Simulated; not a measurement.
## Run report: SiHCl2OF, geometry relaxation

The run: geometry relaxation of SiHCl2OF, SMILES O[Si](F)(Cl)Cl. Method and program: r2SCAN/def2-SVP, RKS.

The geometry comes from this level: PBE0-D4/def2-TZVP. Figures and captions count atoms from 1; the log counts them from 0 in places.

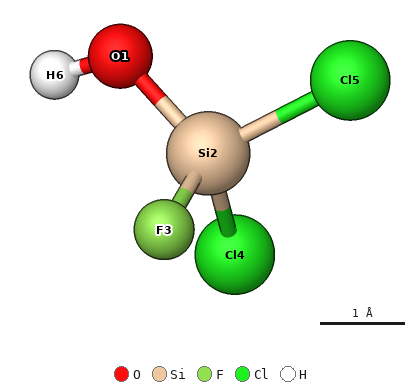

**Figure 1.** The structure as given in the input (ball-and-stick view, seen at a tilt; atoms are numbered from 1 in the order of the input). Bond lengths as drawn: Cl–Si 2.01 to 2.03 Å, F–Si 1.58 Å, H–O 0.96 Å and O–Si 1.61 Å.

### The input
```yaml
crystal:
  periodic: [false, false, false]
  atoms:
    - symbol: O
      position_ang: [-0.507700, 0.453700, 1.122500]
    - symbol: Si
      position_ang: [0.219500, 0.013400, -0.247400]
    - symbol: F
      position_ang: [1.583200, -0.726700, 0.044400]
    - symbol: Cl
      position_ang: [-0.921300, -1.272900, -1.319600]
    - symbol: Cl
      position_ang: [0.618000, 1.683900, -1.294500]
    - symbol: H
      position_ang: [-0.949600, -0.215500, 1.648500]
basis:
  gaussian: {orbitals: def2-SVP}
hamiltonian: {xc: r2scan}
relax: {}
```

Command:
```bash
dft run job.yaml --threads 1 --pin off --max-ram 3480MiB --events-out events.jsonl --progress --plain --runs-dir runs
```

### Output
```
The last accepted step is kept in runs//last_step.txt (removed where the run ends without a failure and the disk answers)
Functional definition: r2SCAN
  name "r2SCAN"
  parameter k0 = 0.174
  parameter k1 = 0.065
  parameter a1 = 4.9479
  exchange = r2scan_x(k0 = k0, k1 = k1, a1 = a1)
  correlation = r2scan_c
935 factors; their error is unknown
mean field evaluation 1: about -37685.2700 eV, gradient 5.7e1 eV
mean field evaluation 2: about -37671.8656 eV, gradient 1.0e2 eV
mean field evaluation 4: about -37690.5067 eV, gradient 4.6e0 eV
mean field evaluation 8: about -37690.5412 eV, gradient 8.9e-2 eV
mean field evaluation 16: about -37690.4747 eV, gradient 1.3e-5 eV
mean field -37690.47474283 eV, -1385.0993992776 hartree, gradient 1.4e-5 eV, S^2 0.000000; 0 other end points of the search recorded, 0 dependent functions left out
the calculation of the forces begins
reference -37690.47474932 eV, -1385.0993995162 hartree; 33, 33 occupied and 54, 54 virtual orbitals, 935 factors
relax step   1: F+E_penalty+E_count = -37690.47474283 eV  Δ(F+E_penalty+E_count) = +0.000e0 eV  max|allowed force component| = 1.017e0 eV/Å  Δτ_max = 0.0000 Å  (27 SCF iters, accepted)
these checks for a lower state are left out or cut short: starts, cluster_reference, orbital_swaps, neighbouring_geometries, increment
935 factors; their error is unknown
mean field -37690.49897113 eV, -1385.1002896513 hartree, gradient 1.2e-5 eV, S^2 0.000000; 0 other end points of the search recorded, 0 dependent functions left out
the calculation of the forces begins
reference -37690.49897763 eV, -1385.1002898902 hartree; 33, 33 occupied and 54, 54 virtual orbitals, 935 factors
relax step   2: F+E_penalty+E_count = -37690.49897113 eV  Δ(F+E_penalty+E_count) = -2.423e-2 eV  max|allowed force component| = 5.364e-1 eV/Å  Δτ_max = 0.0215 Å  (28 SCF iters, accepted)
these checks for a lower state are left out or cut short: starts, cluster_reference, orbital_swaps, neighbouring_geometries, increment
935 factors; their error is unknown
mean field -37690.50571132 eV, -1385.1005373487 hartree, gradient 1.2e-5 eV, S^2 0.000000; 0 other end points of the search recorded, 0 dependent functions left out
the calculation of the forces begins
reference -37690.50571782 eV, -1385.1005375874 hartree; 33, 33 occupied and 54, 54 virtual orbitals, 935 factors
relax step   3: F+E_penalty+E_count = -37690.50571132 eV  Δ(F+E_penalty+E_count) = -6.740e-3 eV  max|allowed force component| = 1.188e-1 eV/Å  Δτ_max = 0.0132 Å  (28 SCF iters, accepted)
these checks for a lower state are left out or cut short: starts, cluster_reference, orbital_swaps, neighbouring_geometries, increment
935 factors; their error is unknown
mean field evaluation 32: about -37690.5722 eV, gradient 3.7e-1 eV
mean field -37690.50602839 eV, -1385.1005490006 hartree, gradient 7.9e-6 eV, S^2 0.000000; 0 other end points of the search recorded, 0 dependent functions left out
the calculation of the forces begins
reference -37690.50603488 eV, -1385.1005492391 hartree; 33, 33 occupied and 54, 54 virtual orbitals, 935 factors
relax step   4: F+E_penalty+E_count = -37690.50602839 eV  Δ(F+E_penalty+E_count) = -3.171e-4 eV  max|allowed force component| = 2.587e-2 eV/Å  Δτ_max = 0.0038 Å  (31 SCF iters, accepted)
these checks for a lower state are left out or cut short: starts, cluster_reference, orbital_swaps, neighbouring_geometries, increment
935 factors; their error is unknown
mean field -37690.50608209 eV, -1385.1005509740 hartree, gradient 8.6e-6 eV, S^2 0.000000; 0 other end points of the search recorded, 0 dependent functions left out
the calculation of the forces begins
reference -37690.50608857 eV, -1385.1005512125 hartree; 33, 33 occupied and 54, 54 virtual orbitals, 935 factors
relax step   5: F+E_penalty+E_count = -37690.50608209 eV  Δ(F+E_penalty+E_count) = -5.370e-5 eV  max|allowed force component| = 1.985e-2 eV/Å  Δτ_max = 0.0019 Å  (25 SCF iters, accepted)
these checks for a lower state are left out or cut short: starts, cluster_reference, orbital_swaps, neighbouring_geometries, increment
935 factors; their error is unknown
mean field -37690.50616842 eV, -1385.1005541468 hartree, gradient 7.8e-6 eV, S^2 0.000000; 0 other end points of the search recorded, 0 dependent functions left out
the calculation of the forces begins
reference -37690.50617491 eV, -1385.1005543852 hartree; 33, 33 occupied and 54, 54 virtual orbitals, 935 factors
relax step   6: F+E_penalty+E_count = -37690.50616842 eV  Δ(F+E_penalty+E_count) = -8.634e-5 eV  max|allowed force component| = 1.256e-2 eV/Å  Δτ_max = 0.0061 Å  (31 SCF iters, accepted)
these checks for a lower state are left out or cut short: starts, cluster_reference, orbital_swaps, neighbouring_geometries, increment
935 factors; their error is unknown
mean field -37690.50620094 eV, -1385.1005553417 hartree, gradient 7.8e-6 eV, S^2 0.000000; 0 other end points of the search recorded, 0 dependent functions left out
the calculation of the forces begins
reference -37690.50620742 eV, -1385.1005555800 hartree; 33, 33 occupied and 54, 54 virtual orbitals, 935 factors
relax step   7: F+E_penalty+E_count = -37690.50620094 eV  Δ(F+E_penalty+E_count) = -3.251e-5 eV  max|allowed force component| = 6.407e-3 eV/Å  Δτ_max = 0.0051 Å  (31 SCF iters, accepted)
935 factors; their error is unknown
mean field evaluation 64: about -37690.5323 eV, gradient 5.0e0 eV
```

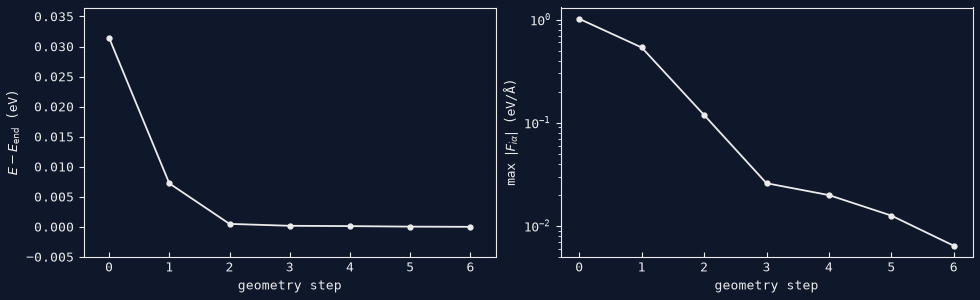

**Figure 2.** Progress of the relaxation, step by step (the first geometry is step 0 here and step 1 in the log).

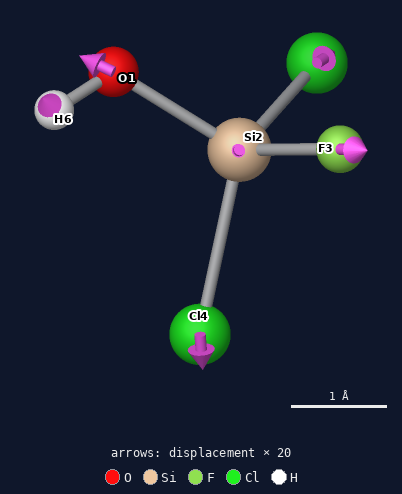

**Figure 3.** The starting structure with the displacements as pink arrows, magnified 20 times (ball-and-stick view, seen at a tilt). The two geometries are laid on each other by the best rigid fit. The energy falls by 0.031 eV in 6 geometry steps. The largest force component goes from 1 to 0.0064 eV/Å. The largest move after the best rigid fit is that of F3, 0.025 Å. Largest moves by element: F 0.025 Å, Cl 0.021 Å, O 0.021 Å, H 0.018 Å, Si 0.005 Å. Distances before and after: Si2–F3 1.579 → 1.608 Å, O1–Si2 1.612 → 1.631 Å, Si2–Cl4 2.026 → 2.043 Å, Si2–Cl5 2.011 → 2.028 Å. (Atoms are counted from 1 in the order of the input.)

```
mean field -37690.50620094 eV, -1385.1005553417 hartree, gradient 7.8e-6 eV, S^2 0.000000; 1 other end points of the search recorded, 0 dependent functions left out
the calculation of the forces begins
reference -37690.50620742 eV, -1385.1005555800 hartree; 33, 33 occupied and 54, 54 virtual orbitals, 935 factors
Total energy: -37690.50620742 eV, -1385.1005555800 hartree
Atom 0 at    -0.522439     0.463940     1.132611 Å, force    -0.003418    -0.005409    -0.005146 eV/Å
Atom 1 at     0.215993     0.015531    -0.250882 Å, force     0.005481     0.005457     0.006407 eV/Å
Atom 2 at     1.603209    -0.739989     0.050763 Å, force    -0.005158    -0.002148    -0.002797 eV/Å
Atom 3 at    -0.929819    -1.281939    -1.336824 Å, force     0.000457    -0.002427     0.001288 eV/Å
Atom 4 at     0.621883     1.698248    -1.307356 Å, force     0.000901     0.002770    -0.001632 eV/Å
Atom 5 at    -0.946726    -0.219890     1.665588 Å, force     0.001737     0.001757     0.001881 eV/Å
Dipole moment:    -0.251422    -0.163577     0.269249 e Å
```

### Trajectory as extended XYZ (Å, eV, eV/Å), 7 frames, from step=1 to step=7
```
6
Properties=species:S:1:pos:R:3:forces:R:3 step=1 energy=-37690.47474
O    -0.5077    0.4537    1.1225   -0.2056   0.3715   0.4392
Si    0.2195    0.0134   -0.2474   -0.5099   0.2823  -0.3742
F     1.5832   -0.7267    0.0444    1.0167  -0.5568   0.2064
Cl   -0.9213   -1.2729   -1.3196   -0.2373  -0.2630  -0.2265
Cl    0.6180    1.6839   -1.2945    0.0809   0.3534  -0.2312
H    -0.9496   -0.2155    1.6485   -0.1447  -0.1875   0.1864
6
Properties=species:S:1:pos:R:3:forces:R:3 step=2 energy=-37690.49897
O    -0.5112    0.4554    1.1310   -0.1290   0.1571   0.2395
Si    0.2215    0.0139   -0.2459   -0.4008   0.2044  -0.4555
F     1.5957   -0.7331    0.0474    0.5364  -0.2898   0.0965
Cl   -0.9313   -1.2852   -1.3321    0.0449   0.0506   0.0358
Cl    0.6228    1.7010   -1.3067   -0.0173  -0.0693   0.0423
H    -0.9553   -0.2161    1.6602   -0.0341  -0.0529   0.0413
6
Properties=species:S:1:pos:R:3:forces:R:3 step=3 energy=-37690.50571
O    -0.5154    0.4584    1.1349   -0.0325   0.0377   0.0681
Si    0.2200    0.0140   -0.2481   -0.0751   0.0151  -0.1188
F     1.6074   -0.7386    0.0450    0.0747  -0.0442   0.0197
Cl   -0.9299   -1.2818   -1.3360    0.0220   0.0153   0.0252
Cl    0.6195    1.6981   -1.3076    0.0014  -0.0129   0.0178
H    -0.9595   -0.2141    1.6656    0.0095  -0.0109  -0.0121
6
Properties=species:S:1:pos:R:3:forces:R:3 step=4 energy=-37690.50603
O    -0.5172    0.4597    1.1341   -0.0058   0.0259   0.0165
Si    0.2183    0.0147   -0.2508    0.0023  -0.0149  -0.0037
F     1.6076   -0.7398    0.0435   -0.0037   0.0016   0.0034
Cl   -0.9295   -1.2844   -1.3332    0.0013   0.0052  -0.0029
Cl    0.6214    1.7000   -1.3049   -0.0029  -0.0041  -0.0015
H    -0.9585   -0.2143    1.6652    0.0088  -0.0136  -0.0119
6
Properties=species:S:1:pos:R:3:forces:R:3 step=5 energy=-37690.50608
O    -0.5179    0.4604    1.1342   -0.0016   0.0199   0.0059
Si    0.2181    0.0146   -0.2506    0.0062  -0.0101   0.0045
F     1.6073   -0.7399    0.0450   -0.0103   0.0032   0.0014
Cl   -0.9293   -1.2832   -1.3346   -0.0013  -0.0015  -0.0018
Cl    0.6208    1.6990   -1.3057    0.0005   0.0020  -0.0021
H    -0.9568   -0.2150    1.6655    0.0065  -0.0134  -0.0078
6
Properties=species:S:1:pos:R:3:forces:R:3 step=6 energy=-37690.50617
O    -0.5201    0.4623    1.1338    0.0005   0.0072  -0.0072
Si    0.2171    0.0152   -0.2506    0.0060  -0.0018   0.0126
F     1.6050   -0.7404    0.0487   -0.0093   0.0041  -0.0028
Cl   -0.9293   -1.2817   -1.3361   -0.0040  -0.0068  -0.0016
Cl    0.6207    1.6983   -1.3073    0.0035   0.0039   0.0003
H    -0.9514   -0.2179    1.6655    0.0033  -0.0066  -0.0012
6
Properties=species:S:1:pos:R:3:forces:R:3 step=7 energy=-37690.50620
O    -0.5224    0.4639    1.1326   -0.0034  -0.0054  -0.0051
Si    0.2160    0.0155   -0.2509    0.0055   0.0055   0.0064
F     1.6032   -0.7400    0.0508   -0.0052  -0.0021  -0.0028
Cl   -0.9298   -1.2819   -1.3368    0.0005  -0.0024   0.0013
Cl    0.6219    1.6982   -1.3074    0.0009   0.0028  -0.0016
H    -0.9467   -0.2199    1.6656    0.0017   0.0018   0.0019
```

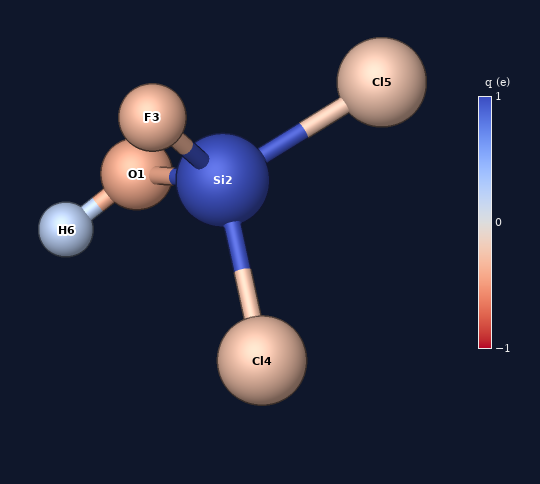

**Figure 4.** Mulliken charges, as the colour of each atom (ball-and-stick view, seen at a tilt; atoms are numbered from 1 in the order of the input). By element: O −0.38, Si +0.96, F −0.32, Cl −0.25 to −0.23 and H +0.22 e.

### Results in brief

```json
{"quantity": "outcome", "value": "converged"}
{"quantity": "total energy", "value": "−1385.100556 hartree"}
{"quantity": "basis functions", "value": "87"}
{"quantity": "largest force", "value": "0.010 eV/Å"}
{"quantity": "SCF solution under orbital rotations", "value": "stable"}
{"quantity": "dipole moment", "value": "1.94 D"}
{"quantity": "hardware", "value": "1 thread of Arm Neoverse V1, 24 GiB of memory available, shared host"}
{"quantity": "wall time", "value": "49 s"}
{"quantity": "peak memory", "value": "0.16 GiB"}
```
